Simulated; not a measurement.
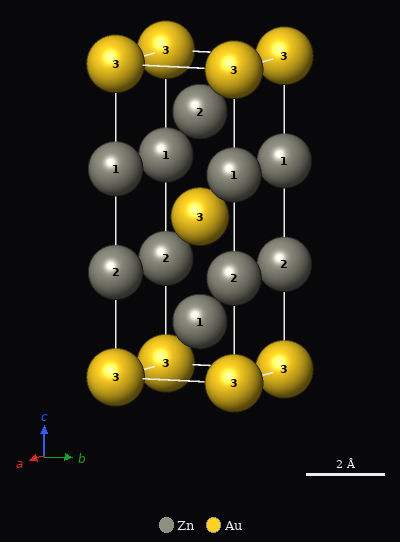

The structure as given in the input (spheres-only view of the cell 2 times as large as that of the calculation, set on its symmetry axes, seen slightly off an axis; atoms are numbered from 1 in the order of the input).

**Run report: Zn2Au, single-point calculation**

The run: single-point calculation of Zn2Au (I4/mmm, 3 atoms in the cell). Method and program: DFT PBE, scalar-relativistic, plane waves, PAW, no spin polarisation.

The structure was built on a prototype by a generator; it need not be a known phase. It belongs to a series of runs on one base structure; here: MoSi2 (C11b) type (I4/mmm, No. 139). Figures and captions count atoms from 1; the log counts them from 0 in places.

### Input file
```yaml
crystal:
  lattice:
    - [-1.6603177757, 1.6603177757, 4.0729670435]
    - [1.6603177757, -1.6603177757, 4.0729670435]
    - [1.6603177757, 1.6603177757, -4.0729670435]
  atoms:
    - { symbol: Zn, position: [0.665, 0.665, 0.0] }
    - { symbol: Zn, position: [0.335, 0.335, 0.0] }
    - { symbol: Au, position: [0.0, 0.0, 0.0] }
basis:
  ecutwfc: 420
kpoints:
  mp_grid: { grid: [8, 8, 8] }
hamiltonian:
  xc: pbe
scf:
  occupations: { method: gaussian, width: 0.1 }
  lower_state_search: "off"
output:
  forces: true
  stress: true
  eigenvalues: true
```

Hardware: 1 thread of AMD EPYC (Zen 5), 24 GiB of memory available, shared host.

Launched with:
```bash
dft run input.yaml --threads 1 --pin off --max-ram 2560MiB --backend cpu --events-out ev --progress --plain --runs-dir out
```

### Output
```
basis.fft_grid_basis auto: the FFT boxes are laid along the combinations [[1, 0, 1], [0, 1, 1], [0, 0, 1]] of the cell's own vectors, 3.321, 3.321 and 4.701 Å long. The dense box has 24×24×32 points. Along the cell's own vectors, as sized, it would have 32×32×32, 1.78 times as many. Of the 16 symmetry operations that the crystal satisfies within crystal.symmetry.tolerance (time reversal apart; of a slab, those that keep its plane) the dense box along the cell's own vectors carries 16, and the one as laid loses 12 of those. basis.fft_grid_basis: typed keeps the cell's own vectors: state it where this run's energies or levels are differenced outside the engine with another run's, or held beside a run that keeps those vectors.
Engine: dft, x86_64-unknown-linux-gnu
Pseudopotentials: kind: paw
Pseudopotential: Zn, paw, valence charge 12, recommended cutoff 420 eV (normal), Zn.paw
Pseudopotential: Au, paw, valence charge 19, recommended cutoff 420 eV (normal), Au.paw
Functional definition: PBE
  parameter kappa = 0.804
  parameter beta = 0.06672455060314922
  exchange = pbe_x(kappa = kappa, mu = beta*pi^2/3)
  correlation = pbe_c(beta = beta)
Crystal: 3 atoms, lattice volume = 44.911 Å³
Basis set: ecut = 420 eV, 897 PW (Γ), FFT grids on a1+a3, a2+a3, a3, exchange–correlation on 48×48×64 points (8 copies of the dense FFT grid, shifted against one another)
Bands: 26, of which v1, the nominal top of the filled ones, is band 22 counted from 1 (21 counted from 0)
Symmetry: 16 space group operations
Space group: I4/mmm (ITA 139), of the structure as read, at distance tolerance 3.6e-5 Å
k-points: 59 of 512
Non-local potential: Zn, projectors of the file, l = 0: 2, l = 1: 2, l = 2: 3, l = 3: 1
Non-local potential: Au, projectors of the file, l = 0: 3, l = 1: 2, l = 2: 2, l = 3: 1
PAW form: soft (Blöchl's): semilocal exchange-correlation on the pseudo side does not see the compensation charge
PAW one-centre angular grid: Zn, 590 points (default); XC on 64 Gauss nodes
PAW one-centre angular grid: Au, 590 points (default); XC on 64 Gauss nodes
Initial density: superposition of atomic densities (neutral atoms: chi_scale 0, normalization atom), corrected by the library's trained network
Initial wavefunctions: pseudopotential atomic-orbital guess
Functional: x = pbe(κ = 0.804, μ = 0.2195149727645171), c = pbe(β = 0.06672455060314922)
SCF iter   1: F=—  HF=-19787.845781 eV  |F-HF|=—  |Δ(HF+E_count)|=         —  Δρ=1.58e-3  dr2=9.52e-4  ethr=1.77e-3  ⟨swp⟩=5.4  Hψ=6111  notcnv=0
preconditioner: auto → Kerker (q_TF=auto, 2.709 Å⁻¹)  [metal: Δε(μ)=0.014 eV  Ē_g=11.336 eV  σ=0.100 eV  W_gap=0.08  n_scr=14 (ndim 8)  ℏωp=32.8 eV  f_vac=0.000  D(μ)=0.49/eV (n_scr^D=0)]
SCF iter   2: F=—  HF=-19787.847167 eV  |F-HF|=—  |Δ(HF+E_count)|=   1.39e-3  Δρ=1.14e-3  dr2=3.87e-4  ethr=2.21e-6  ⟨swp⟩=2.2  Hψ=3166  notcnv=0
SCF iter   3: F=—  HF=-19787.847204 eV  |F-HF|=—  |Δ(HF+E_count)|=   3.74e-5  Δρ=5.54e-4  dr2=1.58e-4  ethr=9.00e-7  ⟨swp⟩=2.0  Hψ=2120  notcnv=0
SCF iter   4: F=—  HF=-19787.847182 eV  |F-HF|=—  |Δ(HF+E_count)|=   2.20e-5  Δρ=1.18e-4  dr2=6.89e-6  ethr=3.68e-7  ⟨swp⟩=2.0  Hψ=2431  notcnv=0
SCF iter   5: F=—  HF=-19787.847184 eV  |F-HF|=—  |Δ(HF+E_count)|=   1.63e-6  Δρ=4.64e-5  dr2=7.59e-7  ethr=1.60e-8  ⟨swp⟩=2.1  Hψ=2501  notcnv=0
SCF iter   6: F=—  HF=-19787.847184 eV  |F-HF|=—  |Δ(HF+E_count)|=   2.22e-7  Δρ=1.72e-5  dr2=1.44e-7  ethr=1.76e-9  ⟨swp⟩=2.0  Hψ=2503  notcnv=0
SCF iter   7: F=-19787.847184 eV  HF=-19787.847184 eV  |F-HF|=1.27e-9  |Δ(HF+E_count)|=   3.09e-8  Δρ=4.14e-6  dr2=6.74e-9  ethr=2.33e-10  ⟨swp⟩=5.2  Hψ=5987  notcnv=0
SCF 1 converged in 7 iterations: F = -19787.847184 eV  dr2 = 6.74e-9
  greatest PAW one-centre occupation: 1.000 electrons in one spin orbital (limit 2), on the Au atom at site 2 (counted from 0), in its partial waves of l = 0
SCF converged after 7 iterations
Free energy (F): -19787.847184 eV
Harris-Foulkes:  -19787.847184 eV  (|F-HF|=1.27e-9)
Internal energy: -19787.844688 eV  (E = F + TS)
E sigma→0 (E₀):  -19787.845936 eV
Entropy (-TS):   -0.002496 eV (-0.832 meV/atom)
Fermi energy:    15.634175 eV
--- Per-component energies (eV) ---
  E_band       = -108.616324
  E_kinetic    = 868.651428
  E_local      = -4775.715579  (includes V_loc(G=0)·N_el)
  E_nonlocal   = 1295.688487
  E_hartree    = 2016.439006
  E_xc         = -505.028808
  E_vxc        = -382.726511  (∫ρ·V_xc dr)
  E_paw        = -13357.502472  (= ΣΔE_a)
  E_vpaw       = -1147.391729  (= ΣTr[D̂ρ^β])
  E_aug_tail   = 0.000587  (compensation charges beyond the density's cutoff)
  E_ewald      = -5330.377337
  E_smearing   = -0.002496  (= −TS)
  E_closure    = 0.000000  (closes the sum)
  Σ components = -19787.847184   (vs F -19787.847184, Δ=0.00e0)
--- Forces (eV/Å), atoms counted from 1 ---
  atom   1  Zn     0.00000000    -0.00000000     0.24438559
  atom   2  Zn    -0.00000000    -0.00000000    -0.24438559
  atom   3  Au     0.00000000     0.00000000    -0.00000000
  max |Σ_I F_I| component: 2.78e-17 eV/Å
--- Stress (GPa, compression-positive) ---
        7.681843       0.000000       0.000000
        0.000000       7.681843       0.000000
        0.000000       0.000000       7.231452
  P = ⅓ Tr σ = 7.5317 GPa (75.317 kbar)
--- Band table (eV; the first three rows and the last of 59) ---
  k-point 0: bands = ["-90.7230", "-42.1697", "-42.1313", "-42.1313", "4.8932", "7.8115", "7.8870", "7.9681", "8.0159", "8.0481", "8.2531", "8.2531", "8.2847", "8.2847", "8.6118", "9.4822", "10.3050", "10.7278", "10.7278", "11.5260", "15.7873", "17.4379", "22.2690", "22.2690", "22.5200", "22.5200"]
  k-point 1: bands = ["-90.7229", "-42.1692", "-42.1340", "-42.1339", "5.3598", "7.8375", "7.8988", "7.9594", "7.9770", "7.9811", "8.2033", "8.2147", "8.2523", "8.3809", "8.5628", "9.7127", "10.4287", "10.6128", "10.7512", "11.3699", "16.4268", "17.6864", "19.7504", "20.0006", "20.6951", "21.2373"]
  k-point 2: bands = ["-90.7226", "-42.1682", "-42.1406", "-42.1404", "6.5029", "7.7246", "7.8152", "7.9318", "7.9789", "8.1308", "8.1803", "8.2584", "8.2620", "8.4835", "8.6509", "9.9933", "10.2739", "10.7535", "10.8563", "11.0195", "16.9206", "18.1560", "18.7376", "18.7498", "19.0329", "19.1652"]
  k-point 58: bands = ["-90.7230", "-42.1701", "-42.1313", "-42.1313", "6.9344", "7.3423", "7.4005", "7.4149", "8.0511", "8.0511", "8.0948", "8.3830", "8.3830", "8.3905", "8.4148", "8.9716", "10.3183", "11.2157", "11.2157", "11.3410", "11.5288", "18.5911", "18.5911", "22.6493", "24.9172", "24.9556"]
```

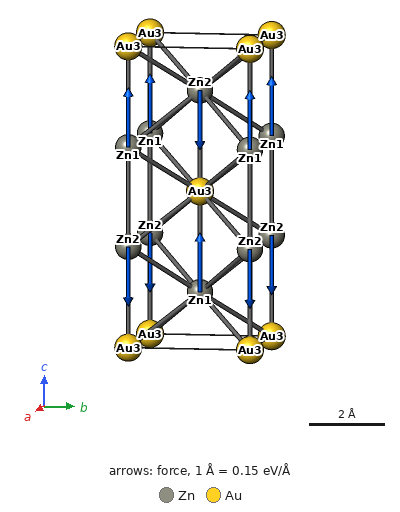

Forces on the atoms as blue arrows (ball-and-stick view of the cell 2 times as large as that of the calculation, set on its symmetry axes, seen slightly off an axis; atoms are numbered from 1 in the order of the input). The largest act on Zn1, Zn2 (0.24 eV/Å). The geometry is not a stationary point of this energy.

### Key numbers

```json
{"quantity": "outcome", "value": "converged"}
{"quantity": "space group (tolerance 0.01 Å)", "value": "I4/mmm (139)"}
{"quantity": "electrons treated", "value": "43"}
{"quantity": "free energy", "value": "−19787.8472 eV"}
{"quantity": "Fermi energy", "value": "15.634 eV"}
{"quantity": "gap on the k-point mesh", "value": "none (metallic)"}
{"quantity": "pressure", "value": "7.53 GPa"}
{"quantity": "largest force (length of the vector)", "value": "0.244 eV/Å"}
{"quantity": "wall time", "value": "1.2 s"}
{"quantity": "peak memory", "value": "0.39 GiB"}
```

### Notes

Spin–orbit coupling is left out, which matters for Au. The cell is under a pressure of 7.5 GPa at this level, so it is not at its equilibrium volume.
